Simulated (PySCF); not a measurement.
# Excited-state calculation of C4H9BGeS

System: C4H9BGeS.
Method: TDDFT B3LYP/def2-SVPD, vertical, gas phase, core orbitals frozen in the response (PySCF 2.14.0).

The geometry comes from this level: GFN2-xTB. It belongs to a series of runs on one base structure; here: GeH2 inserted into a C-S bond.

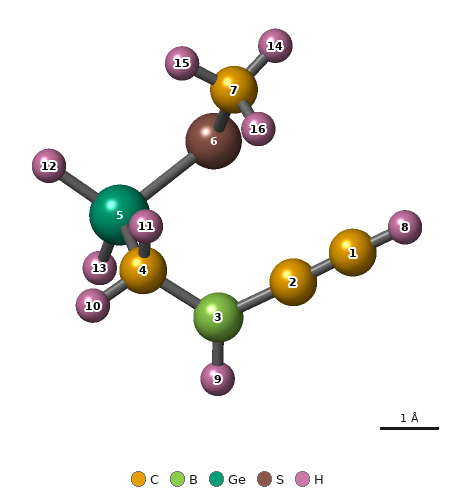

*The structure (ball-and-stick view, seen at a tilt; atoms are numbered from 1 in the order of the input). Sticks mark near contacts.*

**Input**
```
{"job": {"kind": "uv", "xc": "B3LYP", "basis": "def2-SVPD", "nstates": 8, "ntriplets": 3}, "charge": 0, "multiplicity": 1}
C     -1.805621     2.098343    -1.041602
C     -1.835589     0.934077    -0.728048
B     -1.837749    -0.520183    -0.342155
C     -0.606645    -1.407413    -0.698960
Ge     0.680045    -1.441682     0.841742
S      1.334691     0.561780     1.509888
C      1.796019     1.266360    -0.111944
H     -1.791287     3.117159    -1.305392
H     -2.744704    -0.956747     0.258945
H     -0.859405    -2.453910    -0.867204
H     -0.034582    -1.051777    -1.558374
H      1.898501    -2.241080     0.382463
H      0.131370    -2.141760     2.062409
H      2.257718     2.225992     0.092835
H      2.507964     0.615533    -0.611999
H      0.901676     1.404252    -0.713056
```

The first line tells a small driver script what to run in PySCF; the rest is the geometry in Å.

Run on 1 CPU thread, shared host.

Launch command:
```bash
OMP_NUM_THREADS=1 python <driver script> task.json out
```

**Log**
```
coarse grid: 61880 points
cycle   1  E = -2657.3181166797  dE = -1.240e-01  |g| = 6.456e-01  |ddm| = 1.200e+01
cycle   2  E = -2657.2487910451  dE =  6.933e-02  |g| = 8.493e-01  |ddm| = 2.250e+00
cycle   3  E = -2657.3949591463  dE = -1.462e-01  |g| = 1.936e-01  |ddm| = 1.344e+00
cycle   4  E = -2657.4043589114  dE = -9.400e-03  |g| = 5.794e-02  |ddm| = 2.803e-01
cycle   5  E = -2657.4051918605  dE = -8.329e-04  |g| = 1.492e-02  |ddm| = 8.987e-02
cycle   6  E = -2657.4052610270  dE = -6.917e-05  |g| = 3.259e-03  |ddm| = 3.185e-02
cycle   7  E = -2657.4052640056  dE = -2.979e-06  |g| = 8.279e-04  |ddm| = 8.069e-03
final grid: 129176 points
cycle   8  E = -2657.4052880181  dE = -5.921e-08  |g| = 1.059e-03  |ddm| = 1.232e-02
cycle   9  E = -2657.4052875256  dE =  4.924e-07  |g| = 1.708e-03  |ddm| = 3.673e-03
cycle  10  E = -2657.4052882856  dE = -7.600e-07  |g| = 3.820e-04  |ddm| = 2.298e-03
cycle  11  E = -2657.4052883238  dE = -3.820e-08  |g| = 4.456e-05  |ddm| = 4.831e-04
cycle  12  E = -2657.4052883244  dE = -5.771e-10  |g| = 7.302e-06  |ddm| = 8.382e-05
```

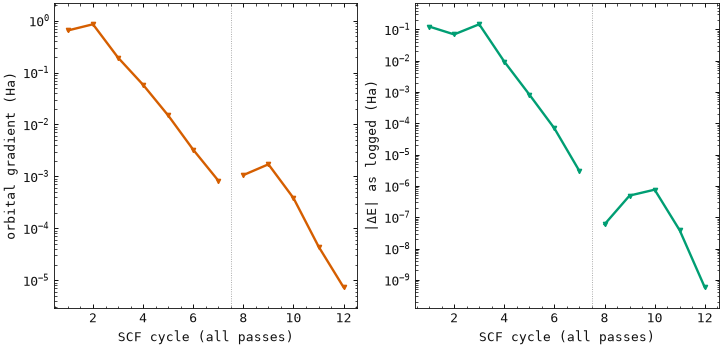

*Convergence of the self-consistent field: orbital gradient and size of the energy change against the SCF cycle. The dotted line marks the change from a coarse to the final integration grid.*

The first 7 cycles use a coarse grid, the final grid takes over at cycle 8, and the field converges after 12 cycles in all.

```
converged SCF energy = -2657.4052883244

Static polarisability (au): isotropic 113.370, principal 92.410 112.931 134.769

Singlet excitations
state   eV       nm        f      main configurations
  1   3.5473    349.5   0.00241   H->L 1.00
  2   4.2029    295.0   0.00279   H-1->L 0.98
  3   5.2021    238.3   0.05308   H-2->L 0.96
  4   5.2299    237.1   0.01103   H->L+1 0.97
  5   5.5101    225.0   0.07740   H-3->L 0.88
  6   5.7177    216.8   0.01056   H->L+2 0.81, H->L+3 0.11
  7   6.0134    206.2   0.01251   H->L+4 0.61, H->L+3 0.23, H->L+2 0.13
  8   6.0838    203.8   0.02591   H-4->L 0.40, H-5->L 0.39, H-6->L 0.14

Triplet excitations (Tamm-Dancoff, eV): 3.4790 3.9013 4.1430
```

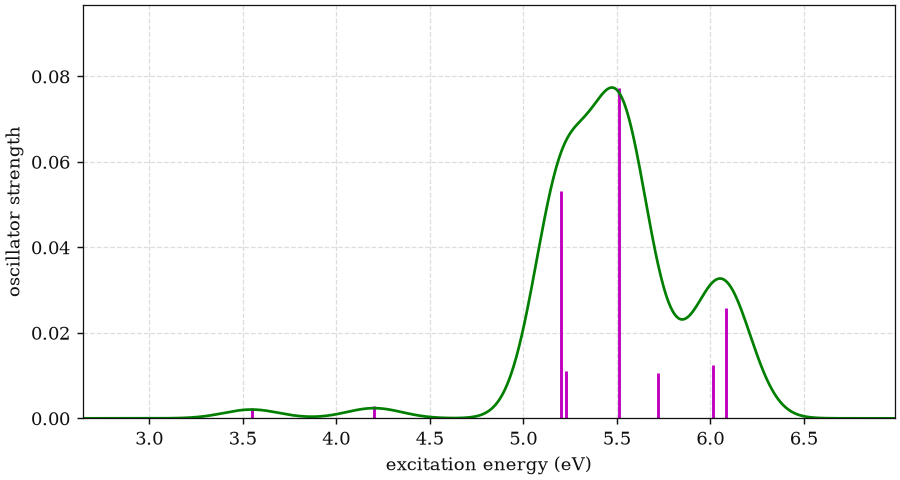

*Computed excitations as sticks (degenerate states added up, dark ones marked on the axis), with a Gaussian envelope of 0.35 eV full width at half maximum, scaled to the tallest.*

Of the 8 states the lowest lies at 3.55 eV (f = 0.002); the strongest line is at 5.51 eV, or 225 nm (f = 0.077).

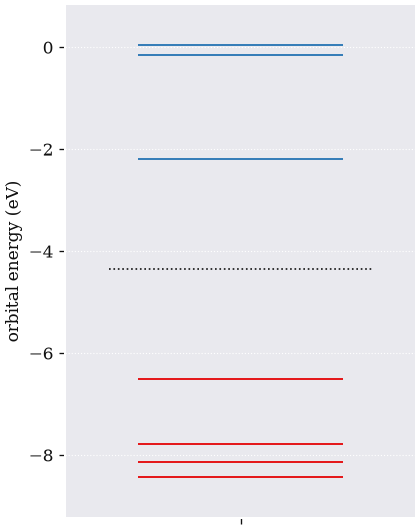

*Orbital energies near the frontier; the dotted line parts filled from empty levels, and levels within 0.02 eV of each other stand side by side.*

Highest filled −6.51 eV, lowest empty −2.19 eV, 4.32 eV apart.

**Summary**

| quantity | value |
| --- | --- |
| outcome | converged |
| total energy | −2657.405288 hartree |
| HOMO | −6.51 eV |
| LUMO | −2.19 eV |
| dipole moment | 1.97 D |
| mean polarisability | 113.37 a.u. |
| lowest singlet excitation | 3.55 eV |
| wall time | 47 s |
| peak memory | 0.9 GiB |

**Remarks**

Spin–orbit coupling is left out, which matters for the heavy atoms.

Hardware: one thread of Arm Neoverse V1. The machine was shared with other jobs.
